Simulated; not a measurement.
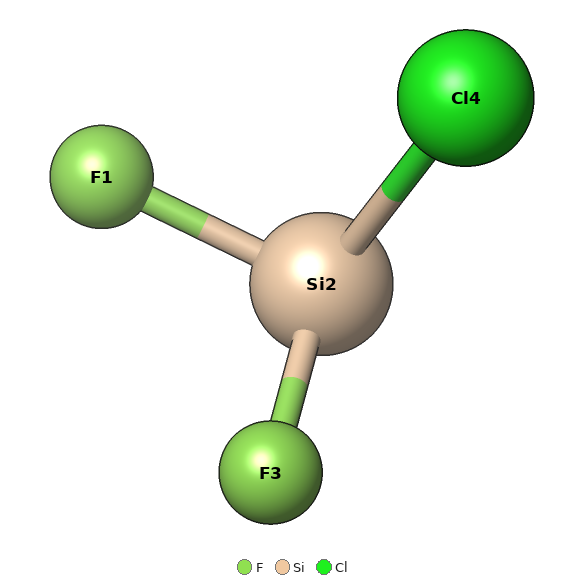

The atoms are numbered. State: charge −1, singlet. The computed structure is the end point of a PBE-D4/def2-SVPD optimisation. No frequency run is at hand to confirm it as a minimum.

> How are the neighbours of atom 2 arranged?

Si2 has 3 neighbours (F1 at 1.72, F3 at 1.72, Cl4 at 2.30 Å); the arrangement is trigonal pyramidal.

The run behind this (4 atoms in its input) took 23 s of wall time on 2 threads of Arm Neoverse V1. The host was shared, so the time is rough. The program was a development build.
